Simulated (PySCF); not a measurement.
# NMR shielding calculation of C₂H₈FGaS

- system: C₂H₈FGaS, SMILES C[S@@+]([GaH3-])CF
- method: GIAO LDA/STO-3G NMR shielding, non-relativistic, gas phase (PySCF 2.14.0)

The run did not end well. The geometry comes from this level: GFN2-xTB. It belongs to a series of runs on one base structure; here: LDA/STO-3G; aux def2-qzvpp-jkfit.

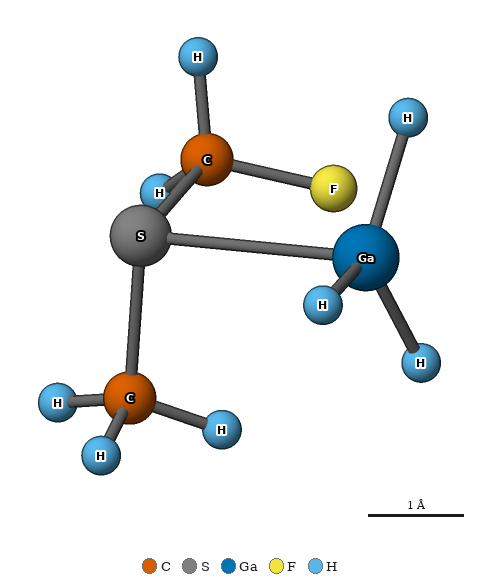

Fig. 1: The structure (ball-and-stick view, seen at a tilt). Sticks mark near contacts. Bond lengths as drawn: C–F 1.37 Å, C–H 1.09 Å, C–S 1.81 to 1.82 Å, Ga–H 1.54 to 1.56 Å and Ga–S 2.56 Å.

## Input
```
{"job": {"kind": "nmr", "xc": "LDA", "basis": "STO-3G", "pop": false, "scf": {"aux": "def2-qzvpp-jkfit"}}, "charge": 0, "multiplicity": 1}
C     -0.850994    -1.499116     0.147399
S     -0.362015    -0.029388     1.093547
Ga     1.908748     0.263071    -0.050814
C     -1.032380     1.267024     0.021255
F     -0.223477     1.416244    -1.074322
H     -0.390575    -2.349682     0.643730
H     -0.478278    -1.425020    -0.873383
H     -1.932681    -1.593230     0.173438
H      1.633915    -0.369441    -1.436226
H      2.682879    -0.664976     0.928601
H      2.099560     1.778965     0.156676
H     -2.033125     0.999531    -0.326361
H     -1.025967     2.206505     0.578733
```

The first line tells a small driver script what to run in PySCF; the rest is the geometry in Å.

Command:
```bash
OMP_NUM_THREADS=1 python <driver script> task.json out
```

## What the program printed
```
final grid: 102032 points
cycle   1  E = -2468.0953592354  dE = -1.744e+00  |g| = 7.818e-01  |ddm| = 4.350e+00
cycle   2  E = -2412.0490825007  dE =  5.605e+01  |g| = 5.069e+00  |ddm| = 1.153e+01
cycle   3  E = -2468.0321079623  dE = -5.598e+01  |g| = 1.010e+00  |ddm| = 1.127e+01
cycle   4  E = -2468.3635654445  dE = -3.315e-01  |g| = 3.609e-01  |ddm| = 1.805e+00
cycle   5  E = -2466.8604334907  dE =  1.503e+00  |g| = 1.668e+00  |ddm| = 4.017e+00
cycle   6  E = -2468.3937069477  dE = -1.533e+00  |g| = 2.678e-01  |ddm| = 3.940e+00
cycle   7  E = -2468.4197692867  dE = -2.606e-02  |g| = 1.064e-01  |ddm| = 4.457e-01
cycle   8  E = -2468.4162628972  dE =  3.506e-03  |g| = 1.401e-01  |ddm| = 4.611e-01
cycle   9  E = -2468.4191921923  dE = -2.929e-03  |g| = 1.159e-01  |ddm| = 2.356e-01
cycle  10  E = -2468.2511485919  dE =  1.680e-01  |g| = 7.572e-01  |ddm| = 2.144e+00
[... 60 cycles left out ...]
cycle  71  E = -2468.4199822990  dE =  4.298e-03  |g| = 6.990e-02  |ddm| = 1.312e+00
cycle  72  E = -2468.4235049010  dE = -3.523e-03  |g| = 5.756e-02  |ddm| = 1.043e+00
cycle  73  E = -2468.4222032890  dE =  1.302e-03  |g| = 4.426e-02  |ddm| = 8.443e-01
cycle  74  E = -2467.4820605707  dE =  9.401e-01  |g| = 1.652e+00  |ddm| = 3.606e+00
cycle  75  E = -2468.2590894372  dE = -7.770e-01  |g| = 7.430e-01  |ddm| = 1.855e+00
cycle  76  E = -2468.3142243092  dE = -5.513e-02  |g| = 5.936e-01  |ddm| = 2.627e-01
cycle  77  E = -2468.2913732920  dE =  2.285e-02  |g| = 6.608e-01  |ddm| = 3.217e-01
cycle  78  E = -2468.4211656118  dE = -1.298e-01  |g| = 7.860e-02  |ddm| = 1.813e+00
cycle  79  E = -2468.3779120594  dE =  4.325e-02  |g| = 3.651e-01  |ddm| = 1.330e+00
cycle  80  E = -2468.4233127607  dE = -4.540e-02  |g| = 4.971e-02  |ddm| = 9.523e-01
SCF not converged, last energy = -2468.4233127607
```

## Outcome

- outcome: not converged
- total energy: −2468.423313 hartree
- HOMO: 2.24 eV
- LUMO: 2.30 eV
- dipole moment: 5.94 D
- hardware: 1 CPU thread, shared host
- wall time: 52 s
- peak memory: 0.35 GiB

## Diagnosis

Settings chosen away from the usual ones: LDA/STO-3G; aux def2-qzvpp-jkfit. The run did not converge. At least one of its steps failed, so the values that rest on that step are not results. Spin–orbit coupling is left out, which matters for the heavy atoms.

Hardware: one thread of Intel Xeon at 2.5 GHz. The machine was shared with other jobs.
